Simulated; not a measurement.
**Run report: Si2NH8Cl, molecular dynamics (part 1 of 5)**

System: Si2NH8Cl.
Method: RHF/def2-SVP.

It belongs to a series of runs on one base structure; here: dynamics from the highest image of the converged band. Figures and captions count atoms from 1; the log counts them from 0 in places.

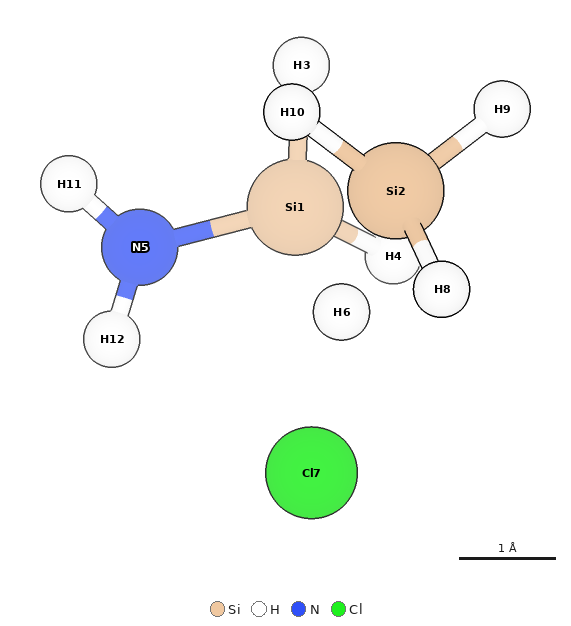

Fig. 1: The input geometry (ball-and-stick view, seen at a tilt; atoms are numbered from 1 in the order of the input).

### Summary

```json
{"quantity": "outcome", "value": "finished"}
{"quantity": "mean temperature over the second half", "value": "1440 K"}
{"quantity": "trajectory", "value": "200 steps, 100 fs"}
{"quantity": "ensemble", "value": "nve"}
{"quantity": "temperature in the input", "value": "300.0 K"}
{"quantity": "time step", "value": "0.5 fs"}
{"quantity": "potential energy (last step)", "value": "−29826.4482 eV"}
{"quantity": "mean-field energy (last step)", "value": "−29826.4482 eV"}
{"quantity": "largest force (length of the vector) (last step)", "value": "2.018 eV/Å"}
{"quantity": "hardware", "value": "2 threads of Intel Xeon (Granite Rapids), 16 GiB of memory available, shared host"}
{"quantity": "wall time", "value": "3 min (CPU time 5.6 min)"}
{"quantity": "peak memory", "value": "0.24 GiB"}
```

### Remarks

So short a trajectory is not equilibrated.

### Input file
```yaml
crystal:
  periodic: [false, false, false]
  atoms:
    - { symbol: Si, position_ang: [-0.834405, 0.073225, -0.560496] }
    - { symbol: Si, position_ang: [0.79718, -1.260312, 0.981271] }
    - { symbol: H, position_ang: [-0.737298, -1.163731, -1.368402] }
    - { symbol: H, position_ang: [-2.128759, 0.161609, 0.111271] }
    - { symbol: "N", position_ang: [-0.268503, 1.340761, -1.515061] }
    - { symbol: H, position_ang: [0.088544, 0.332987, 0.943069] }
    - { symbol: Cl, position_ang: [-0.100259, 1.923769, 1.611275] }
    - { symbol: H, position_ang: [1.383097, -0.949462, 2.293451] }
    - { symbol: H, position_ang: [-0.122675, -2.41522, 1.056404] }
    - { symbol: H, position_ang: [1.832842, -1.475971, -0.049723] }
    - { symbol: H, position_ang: [0.208295, 1.181485, -2.379833] }
    - { symbol: H, position_ang: [-0.118159, 2.250763, -1.123225] }
basis:
  gaussian: { orbitals: def2-SVP }
hamiltonian:
  xc: hf
md:
  timestep: 0.5
  n_steps: 200
  ensemble: nve
  temperature: 300.0
  initial_velocities: maxwell_boltzmann
  seed: 6289
```

Run as:
```bash
dft run input.yaml --threads 2 --pin off --max-ram 3072MiB --backend cpu --events-out ev --progress --plain --runs-dir out
```

### The program's output
```
Engine: dft, x86_64-unknown-linux-gnu
Functional definition: HF
  exchange = exact_x
  correlation = 0
1119 factors; integrals over basis functions are off by at most 4.2e-4 eV
mean field evaluation 1: about -29821.5306 eV, gradient 3.3e1 eV
mean field evaluation 2: about -29821.5694 eV, gradient 3.3e1 eV
mean field evaluation 4: about -29824.7567 eV, gradient 3.0e0 eV
mean field evaluation 8: about -29824.7998 eV, gradient 1.4e-1 eV
mean field -29824.79996277 eV, -1096.0411826561 hartree, gradient 2.1e-5 eV, S^2 0.000000; 0 other end points of the search recorded, 0 dependent functions left out
the calculation of the forces begins
reference -29824.79996277 eV, -1096.0411826561 hartree; 30, 30 occupied and 78, 78 virtual orbitals, 1119 factors
md step     0: t =     0.00 fs  T =   300.0 K  F+E_penalty+E_count = -29824.79996277 eV  E_kin = 0.387780 eV  conserved = -29824.41218277 eV  (38 SCF iters)
these checks for a lower state are left out or cut short: starts, cluster_reference, orbital_swaps, neighbouring_geometries, increment
1119 factors; integrals over basis functions are off by at most 4.1e-4 eV
mean field evaluation 16: about -29824.7468 eV, gradient 4.3e-3 eV
mean field -29824.79275939 eV, -1096.0409179371 hartree, gradient 7.2e-5 eV, S^2 0.000000; 0 other end points of the search recorded, 0 dependent functions left out
the calculation of the forces begins
reference -29824.79275939 eV, -1096.0409179371 hartree; 30, 30 occupied and 78, 78 virtual orbitals, 1119 factors
md step     1: t =     0.50 fs  T =   294.5 K  F+E_penalty+E_count = -29824.79275939 eV  E_kin = 0.380717 eV  conserved = -29824.41204194 eV  (36 SCF iters)
[... from here on the SCF iterations and repeated set-up lines of each step are left out, up to the last step ...]
md step     2: t =     1.00 fs  T =   279.6 K  F+E_penalty+E_count = -29824.77316280 eV  E_kin = 0.361440 eV  conserved = -29824.41172274 eV  (35 SCF iters)
md step     3: t =     1.50 fs  T =   258.9 K  F+E_penalty+E_count = -29824.74603136 eV  E_kin = 0.334691 eV  conserved = -29824.41134074 eV  (35 SCF iters)
md step     4: t =     2.00 fs  T =   236.9 K  F+E_penalty+E_count = -29824.71722544 eV  E_kin = 0.306194 eV  conserved = -29824.41103173 eV  (35 SCF iters)
md step     5: t =     2.50 fs  T =   217.1 K  F+E_penalty+E_count = -29824.69152800 eV  E_kin = 0.280646 eV  conserved = -29824.41088227 eV  (35 SCF iters)
md step     6: t =     3.00 fs  T =   201.5 K  F+E_penalty+E_count = -29824.67132509 eV  E_kin = 0.260439 eV  conserved = -29824.41088593 eV  (34 SCF iters)
md step     7: t =     3.50 fs  T =   190.1 K  F+E_penalty+E_count = -29824.65667102 eV  E_kin = 0.245705 eV  conserved = -29824.41096587 eV  (34 SCF iters)
md step     8: t =     4.00 fs  T =   182.1 K  F+E_penalty+E_count = -29824.64643634 eV  E_kin = 0.235404 eV  conserved = -29824.41103261 eV  (34 SCF iters)
md step     9: t =     4.50 fs  T =   176.9 K  F+E_penalty+E_count = -29824.63965423 eV  E_kin = 0.228616 eV  conserved = -29824.41103853 eV  (35 SCF iters)
md step    10: t =     5.00 fs  T =   174.3 K  F+E_penalty+E_count = -29824.63627056 eV  E_kin = 0.225282 eV  conserved = -29824.41098901 eV  (34 SCF iters)
md step    11: t =     5.50 fs  T =   175.0 K  F+E_penalty+E_count = -29824.63707997 eV  E_kin = 0.226155 eV  conserved = -29824.41092478 eV  (34 SCF iters)
md step    12: t =     6.00 fs  T =   179.7 K  F+E_penalty+E_count = -29824.64310997 eV  E_kin = 0.232218 eV  conserved = -29824.41089183 eV  (34 SCF iters)
md step    13: t =     6.50 fs  T =   188.8 K  F+E_penalty+E_count = -29824.65490394 eV  E_kin = 0.243985 eV  conserved = -29824.41091900 eV  (33 SCF iters)
md step    14: t =     7.00 fs  T =   202.0 K  F+E_penalty+E_count = -29824.67207429 eV  E_kin = 0.261069 eV  conserved = -29824.41100538 eV  (34 SCF iters)
md step    15: t =     7.50 fs  T =   218.3 K  F+E_penalty+E_count = -29824.69333419 eV  E_kin = 0.282214 eV  conserved = -29824.41112055 eV  (33 SCF iters)
md step    16: t =     8.00 fs  T =   236.6 K  F+E_penalty+E_count = -29824.71702223 eV  E_kin = 0.305809 eV  conserved = -29824.41121292 eV  (33 SCF iters)
md step    17: t =     8.50 fs  T =   255.8 K  F+E_penalty+E_count = -29824.74194488 eV  E_kin = 0.330706 eV  conserved = -29824.41123854 eV  (33 SCF iters)
md step    18: t =     9.00 fs  T =   276.1 K  F+E_penalty+E_count = -29824.76810848 eV  E_kin = 0.356911 eV  conserved = -29824.41119735 eV  (32 SCF iters)
md step    19: t =     9.50 fs  T =   298.3 K  F+E_penalty+E_count = -29824.79675559 eV  E_kin = 0.385587 eV  conserved = -29824.41116833 eV  (33 SCF iters)
md step    20: t =    10.00 fs  T =   323.3 K  F+E_penalty+E_count = -29824.82921897 eV  E_kin = 0.417918 eV  conserved = -29824.41130079 eV  (33 SCF iters)
md step    21: t =    10.50 fs  T =   350.5 K  F+E_penalty+E_count = -29824.86476760 eV  E_kin = 0.453039 eV  conserved = -29824.41172816 eV  (32 SCF iters)
md step    22: t =    11.00 fs  T =   376.3 K  F+E_penalty+E_count = -29824.89875785 eV  E_kin = 0.486344 eV  conserved = -29824.41241355 eV  (33 SCF iters)
md step    23: t =    11.50 fs  T =   394.8 K  F+E_penalty+E_count = -29824.92332824 eV  E_kin = 0.510303 eV  conserved = -29824.41302485 eV  (31 SCF iters)
md step    24: t =    12.00 fs  T =   401.7 K  F+E_penalty+E_count = -29824.93229174 eV  E_kin = 0.519275 eV  conserved = -29824.41301702 eV  (30 SCF iters)
md step    25: t =    12.50 fs  T =   399.7 K  F+E_penalty+E_count = -29824.92872999 eV  E_kin = 0.516677 eV  conserved = -29824.41205335 eV  (31 SCF iters)
md step    26: t =    13.00 fs  T =   401.2 K  F+E_penalty+E_count = -29824.92908838 eV  E_kin = 0.518540 eV  conserved = -29824.41054862 eV  (32 SCF iters)
md step    27: t =    13.50 fs  T =   423.0 K  F+E_penalty+E_count = -29824.95645026 eV  E_kin = 0.546810 eV  conserved = -29824.40963991 eV  (33 SCF iters)
md step    28: t =    14.00 fs  T =   475.0 K  F+E_penalty+E_count = -29825.02413121 eV  E_kin = 0.613922 eV  conserved = -29824.41020969 eV  (33 SCF iters)
md step    29: t =    14.50 fs  T =   550.4 K  F+E_penalty+E_count = -29825.12336013 eV  E_kin = 0.711413 eV  conserved = -29824.41194691 eV  (32 SCF iters)
md step    30: t =    15.00 fs  T =   629.7 K  F+E_penalty+E_count = -29825.22769322 eV  E_kin = 0.813988 eV  conserved = -29824.41370480 eV  (32 SCF iters)
md step    31: t =    15.50 fs  T =   692.3 K  F+E_penalty+E_count = -29825.30944718 eV  E_kin = 0.894838 eV  conserved = -29824.41460915 eV  (31 SCF iters)
md step    32: t =    16.00 fs  T =   726.0 K  F+E_penalty+E_count = -29825.35296215 eV  E_kin = 0.938415 eV  conserved = -29824.41454700 eV  (32 SCF iters)
md step    33: t =    16.50 fs  T =   729.8 K  F+E_penalty+E_count = -29825.35718132 eV  E_kin = 0.943316 eV  conserved = -29824.41386498 eV  (31 SCF iters)
md step    34: t =    17.00 fs  T =   710.4 K  F+E_penalty+E_count = -29825.33113717 eV  E_kin = 0.918202 eV  conserved = -29824.41293507 eV  (32 SCF iters)
md step    35: t =    17.50 fs  T =   678.1 K  F+E_penalty+E_count = -29825.28848604 eV  E_kin = 0.876510 eV  conserved = -29824.41197625 eV  (32 SCF iters)
md step    36: t =    18.00 fs  T =   644.3 K  F+E_penalty+E_count = -29825.24396013 eV  E_kin = 0.832870 eV  conserved = -29824.41109058 eV  (31 SCF iters)
md step    37: t =    18.50 fs  T =   619.8 K  F+E_penalty+E_count = -29825.21147871 eV  E_kin = 0.801122 eV  conserved = -29824.41035641 eV  (33 SCF iters)
md step    38: t =    19.00 fs  T =   613.3 K  F+E_penalty+E_count = -29825.20267658 eV  E_kin = 0.792797 eV  conserved = -29824.40987931 eV  (33 SCF iters)
md step    39: t =    19.50 fs  T =   630.8 K  F+E_penalty+E_count = -29825.22513241 eV  E_kin = 0.815353 eV  conserved = -29824.40977894 eV  (33 SCF iters)
md step    40: t =    20.00 fs  T =   673.3 K  F+E_penalty+E_count = -29825.28049717 eV  E_kin = 0.870355 eV  conserved = -29824.41014177 eV  (31 SCF iters)
md step    41: t =    20.50 fs  T =   736.7 K  F+E_penalty+E_count = -29825.36321331 eV  E_kin = 0.952226 eV  conserved = -29824.41098750 eV  (32 SCF iters)
md step    42: t =    21.00 fs  T =   810.8 K  F+E_penalty+E_count = -29825.46034969 eV  E_kin = 1.048093 eV  conserved = -29824.41225672 eV  (32 SCF iters)
md step    43: t =    21.50 fs  T =   881.2 K  F+E_penalty+E_count = -29825.55279395 eV  E_kin = 1.139021 eV  conserved = -29824.41377253 eV  (34 SCF iters)
md step    44: t =    22.00 fs  T =   930.9 K  F+E_penalty+E_count = -29825.61837152 eV  E_kin = 1.203225 eV  conserved = -29824.41514621 eV  (31 SCF iters)
md step    45: t =    22.50 fs  T =   945.8 K  F+E_penalty+E_count = -29825.63819639 eV  E_kin = 1.222502 eV  conserved = -29824.41569414 eV  (32 SCF iters)
md step    46: t =    23.00 fs  T =   922.5 K  F+E_penalty+E_count = -29825.60702088 eV  E_kin = 1.192381 eV  conserved = -29824.41463942 eV  (32 SCF iters)
md step    47: t =    23.50 fs  T =   875.8 K  F+E_penalty+E_count = -29825.54390825 eV  E_kin = 1.132036 eV  conserved = -29824.41187228 eV  (32 SCF iters)
md step    48: t =    24.00 fs  T =   838.1 K  F+E_penalty+E_count = -29825.49209859 eV  E_kin = 1.083302 eV  conserved = -29824.40879617 eV  (31 SCF iters)
md step    49: t =    24.50 fs  T =   843.1 K  F+E_penalty+E_count = -29825.49748114 eV  E_kin = 1.089757 eV  conserved = -29824.40772451 eV  (32 SCF iters)
md step    50: t =    25.00 fs  T =   902.2 K  F+E_penalty+E_count = -29825.57580113 eV  E_kin = 1.166224 eV  conserved = -29824.40957671 eV  (32 SCF iters)
md step    51: t =    25.50 fs  T =   995.9 K  F+E_penalty+E_count = -29825.70003499 eV  E_kin = 1.287240 eV  conserved = -29824.41279518 eV  (31 SCF iters)
md step    52: t =    26.00 fs  T =  1088.4 K  F+E_penalty+E_count = -29825.82205868 eV  E_kin = 1.406899 eV  conserved = -29824.41516003 eV  (32 SCF iters)
md step    53: t =    26.50 fs  T =  1151.8 K  F+E_penalty+E_count = -29825.90461633 eV  E_kin = 1.488850 eV  conserved = -29824.41576590 eV  (32 SCF iters)
md step    54: t =    27.00 fs  T =  1176.6 K  F+E_penalty+E_count = -29825.93593030 eV  E_kin = 1.520890 eV  conserved = -29824.41503981 eV  (32 SCF iters)
md step    55: t =    27.50 fs  T =  1169.0 K  F+E_penalty+E_count = -29825.92485865 eV  E_kin = 1.511058 eV  conserved = -29824.41380030 eV  (32 SCF iters)
md step    56: t =    28.00 fs  T =  1142.3 K  F+E_penalty+E_count = -29825.88916853 eV  E_kin = 1.476523 eV  conserved = -29824.41264522 eV  (32 SCF iters)
md step    57: t =    28.50 fs  T =  1109.8 K  F+E_penalty+E_count = -29825.84629223 eV  E_kin = 1.434466 eV  conserved = -29824.41182623 eV  (32 SCF iters)
md step    58: t =    29.00 fs  T =  1081.3 K  F+E_penalty+E_count = -29825.80906564 eV  E_kin = 1.397728 eV  conserved = -29824.41133804 eV  (32 SCF iters)
md step    59: t =    29.50 fs  T =  1063.2 K  F+E_penalty+E_count = -29825.78541258 eV  E_kin = 1.374356 eV  conserved = -29824.41105700 eV  (32 SCF iters)
md step    60: t =    30.00 fs  T =  1059.2 K  F+E_penalty+E_count = -29825.77997448 eV  E_kin = 1.369110 eV  conserved = -29824.41086492 eV  (32 SCF iters)
md step    61: t =    30.50 fs  T =  1071.5 K  F+E_penalty+E_count = -29825.79579142 eV  E_kin = 1.385061 eV  conserved = -29824.41073065 eV  (32 SCF iters)
md step    62: t =    31.00 fs  T =  1101.7 K  F+E_penalty+E_count = -29825.83477328 eV  E_kin = 1.424045 eV  conserved = -29824.41072807 eV  (32 SCF iters)
md step    63: t =    31.50 fs  T =  1149.3 K  F+E_penalty+E_count = -29825.89662425 eV  E_kin = 1.485623 eV  conserved = -29824.41100153 eV  (32 SCF iters)
md step    64: t =    32.00 fs  T =  1210.8 K  F+E_penalty+E_count = -29825.97672527 eV  E_kin = 1.565028 eV  conserved = -29824.41169729 eV  (32 SCF iters)
md step    65: t =    32.50 fs  T =  1277.4 K  F+E_penalty+E_count = -29826.06407132 eV  E_kin = 1.651211 eV  conserved = -29824.41286069 eV  (33 SCF iters)
md step    66: t =    33.00 fs  T =  1335.7 K  F+E_penalty+E_count = -29826.14084708 eV  E_kin = 1.726542 eV  conserved = -29824.41430513 eV  (32 SCF iters)
md step    67: t =    33.50 fs  T =  1369.4 K  F+E_penalty+E_count = -29826.18560522 eV  E_kin = 1.770118 eV  conserved = -29824.41548722 eV  (32 SCF iters)
md step    68: t =    34.00 fs  T =  1366.3 K  F+E_penalty+E_count = -29826.18167334 eV  E_kin = 1.766118 eV  conserved = -29824.41555552 eV  (31 SCF iters)
md step    69: t =    34.50 fs  T =  1327.3 K  F+E_penalty+E_count = -29826.12952501 eV  E_kin = 1.715661 eV  conserved = -29824.41386388 eV  (31 SCF iters)
md step    70: t =    35.00 fs  T =  1272.0 K  F+E_penalty+E_count = -29826.05516724 eV  E_kin = 1.644242 eV  conserved = -29824.41092512 eV  (30 SCF iters)
md step    71: t =    35.50 fs  T =  1232.2 K  F+E_penalty+E_count = -29826.00151869 eV  E_kin = 1.592802 eV  conserved = -29824.40871641 eV  (30 SCF iters)
md step    72: t =    36.00 fs  T =  1230.9 K  F+E_penalty+E_count = -29826.00017012 eV  E_kin = 1.591093 eV  conserved = -29824.40907693 eV  (30 SCF iters)
md step    73: t =    36.50 fs  T =  1264.5 K  F+E_penalty+E_count = -29826.04610661 eV  E_kin = 1.634448 eV  conserved = -29824.41165855 eV  (31 SCF iters)
md step    74: t =    37.00 fs  T =  1305.8 K  F+E_penalty+E_count = -29826.10232300 eV  E_kin = 1.687928 eV  conserved = -29824.41439549 eV  (31 SCF iters)
md step    75: t =    37.50 fs  T =  1325.0 K  F+E_penalty+E_count = -29826.12835270 eV  E_kin = 1.712642 eV  conserved = -29824.41571115 eV  (31 SCF iters)
md step    76: t =    38.00 fs  T =  1305.9 K  F+E_penalty+E_count = -29826.10340611 eV  E_kin = 1.687954 eV  conserved = -29824.41545247 eV  (26 SCF iters)
md step    77: t =    38.50 fs  T =  1250.0 K  F+E_penalty+E_count = -29826.03000808 eV  E_kin = 1.615754 eV  conserved = -29824.41425373 eV  (26 SCF iters)
md step    78: t =    39.00 fs  T =  1170.4 K  F+E_penalty+E_count = -29825.92558346 eV  E_kin = 1.512822 eV  conserved = -29824.41276131 eV  (26 SCF iters)
md step    79: t =    39.50 fs  T =  1084.2 K  F+E_penalty+E_count = -29825.81283207 eV  E_kin = 1.401441 eV  conserved = -29824.41139058 eV  (27 SCF iters)
md step    80: t =    40.00 fs  T =  1008.0 K  F+E_penalty+E_count = -29825.71322689 eV  E_kin = 1.302892 eV  conserved = -29824.41033503 eV  (28 SCF iters)
md step    81: t =    40.50 fs  T =   954.6 K  F+E_penalty+E_count = -29825.64359956 eV  E_kin = 1.233919 eV  conserved = -29824.40968095 eV  (27 SCF iters)
md step    82: t =    41.00 fs  T =   932.3 K  F+E_penalty+E_count = -29825.61455120 eV  E_kin = 1.205105 eV  conserved = -29824.40944626 eV  (29 SCF iters)
md step    83: t =    41.50 fs  T =   944.1 K  F+E_penalty+E_count = -29825.62995931 eV  E_kin = 1.220345 eV  conserved = -29824.40961435 eV  (28 SCF iters)
md step    84: t =    42.00 fs  T =   987.9 K  F+E_penalty+E_count = -29825.68714207 eV  E_kin = 1.276995 eV  conserved = -29824.41014735 eV  (34 SCF iters)
md step    85: t =    42.50 fs  T =  1057.1 K  F+E_penalty+E_count = -29825.77744504 eV  E_kin = 1.366446 eV  conserved = -29824.41099913 eV  (28 SCF iters)
md step    86: t =    43.00 fs  T =  1141.1 K  F+E_penalty+E_count = -29825.88707197 eV  E_kin = 1.474960 eV  conserved = -29824.41211211 eV  (27 SCF iters)
md step    87: t =    43.50 fs  T =  1226.0 K  F+E_penalty+E_count = -29825.99817696 eV  E_kin = 1.584775 eV  conserved = -29824.41340243 eV  (27 SCF iters)
md step    88: t =    44.00 fs  T =  1296.5 K  F+E_penalty+E_count = -29826.09054128 eV  E_kin = 1.675858 eV  conserved = -29824.41468280 eV  (27 SCF iters)
md step    89: t =    44.50 fs  T =  1337.8 K  F+E_penalty+E_count = -29826.14480341 eV  E_kin = 1.729233 eV  conserved = -29824.41557053 eV  (26 SCF iters)
md step    90: t =    45.00 fs  T =  1340.8 K  F+E_penalty+E_count = -29826.14852668 eV  E_kin = 1.733075 eV  conserved = -29824.41545127 eV  (26 SCF iters)
md step    91: t =    45.50 fs  T =  1308.5 K  F+E_penalty+E_count = -29826.10519555 eV  E_kin = 1.691430 eV  conserved = -29824.41376547 eV  (26 SCF iters)
md step    92: t =    46.00 fs  T =  1261.5 K  F+E_penalty+E_count = -29826.04140773 eV  E_kin = 1.630617 eV  conserved = -29824.41079094 eV  (25 SCF iters)
md step    93: t =    46.50 fs  T =  1232.5 K  F+E_penalty+E_count = -29826.00135033 eV  E_kin = 1.593138 eV  conserved = -29824.40821207 eV  (25 SCF iters)
md step    94: t =    47.00 fs  T =  1248.7 K  F+E_penalty+E_count = -29826.02211791 eV  E_kin = 1.614055 eV  conserved = -29824.40806255 eV  (25 SCF iters)
md step    95: t =    47.50 fs  T =  1311.4 K  F+E_penalty+E_count = -29826.10561461 eV  E_kin = 1.695077 eV  conserved = -29824.41053750 eV  (25 SCF iters)
md step    96: t =    48.00 fs  T =  1394.4 K  F+E_penalty+E_count = -29826.21607169 eV  E_kin = 1.802376 eV  conserved = -29824.41369590 eV  (25 SCF iters)
md step    97: t =    48.50 fs  T =  1463.2 K  F+E_penalty+E_count = -29826.30685699 eV  E_kin = 1.891277 eV  conserved = -29824.41557969 eV  (26 SCF iters)
md step    98: t =    49.00 fs  T =  1495.4 K  F+E_penalty+E_count = -29826.34866898 eV  E_kin = 1.932956 eV  conserved = -29824.41571274 eV  (26 SCF iters)
md step    99: t =    49.50 fs  T =  1487.7 K  F+E_penalty+E_count = -29826.33778166 eV  E_kin = 1.923060 eV  conserved = -29824.41472183 eV  (26 SCF iters)
md step   100: t =    50.00 fs  T =  1450.2 K  F+E_penalty+E_count = -29826.28795706 eV  E_kin = 1.874554 eV  conserved = -29824.41340342 eV  (24 SCF iters)
md step   101: t =    50.50 fs  T =  1397.6 K  F+E_penalty+E_count = -29826.21885301 eV  E_kin = 1.806602 eV  conserved = -29824.41225118 eV  (27 SCF iters)
md step   102: t =    51.00 fs  T =  1343.7 K  F+E_penalty+E_count = -29826.14830474 eV  E_kin = 1.736873 eV  conserved = -29824.41143148 eV  (27 SCF iters)
md step   103: t =    51.50 fs  T =  1298.5 K  F+E_penalty+E_count = -29826.08940242 eV  E_kin = 1.678488 eV  conserved = -29824.41091395 eV  (28 SCF iters)
md step   104: t =    52.00 fs  T =  1268.8 K  F+E_penalty+E_count = -29826.05066140 eV  E_kin = 1.640067 eV  conserved = -29824.41059431 eV  (28 SCF iters)
md step   105: t =    52.50 fs  T =  1258.7 K  F+E_penalty+E_count = -29826.03739960 eV  E_kin = 1.627007 eV  conserved = -29824.41039264 eV  (28 SCF iters)
md step   106: t =    53.00 fs  T =  1270.7 K  F+E_penalty+E_count = -29826.05284847 eV  E_kin = 1.642537 eV  conserved = -29824.41031165 eV  (28 SCF iters)
```
